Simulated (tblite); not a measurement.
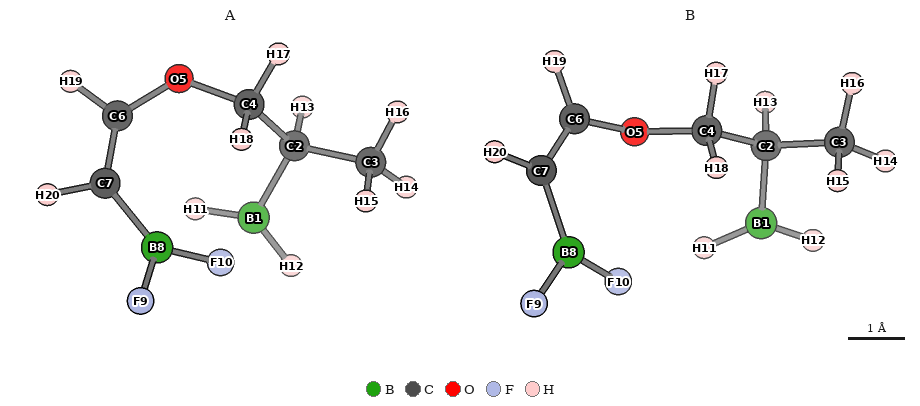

Two geometries of C₅H₁₀B₂F₂O, drawn at one scale. One is the start of a relaxation, the other its converged end. The picture is a ball-and-stick view, seen at a tilt.

Level of theory: tblite 0.8.0, GFN2-xTB geometry optimisation, gas phase. 

Question: Which one is relaxed?

Answer: Structure A is the relaxed one. The energy falls by 34.4 kcal/mol in 204 geometry steps. The atom that moves furthest after the best rigid fit is H12 (1.34 Å). Largest moves by element: H 1.34 Å, F 1.22 Å, O 1.01 Å, B 0.91 Å, C 0.70 Å. Some distances before and after: B1–F10 3.287 → 1.885 Å, B8–F10 1.453 → 1.351 Å, B8–F9 1.420 → 1.324 Å, O5–C6 1.378 → 1.317 Å. Among the angles between lasting bonds that change: C6–C7–B8 121.3° → 131.4°, B8–C7–H20 122.7° → 114.3°, O5–C6–H19 116.4° → 108.9°. Groups turn about C4–O5 by about 85°, O5–C6 by about 80°. Cost: 2.8 s on 1 thread of Arm Neoverse N1, with other jobs on the host.
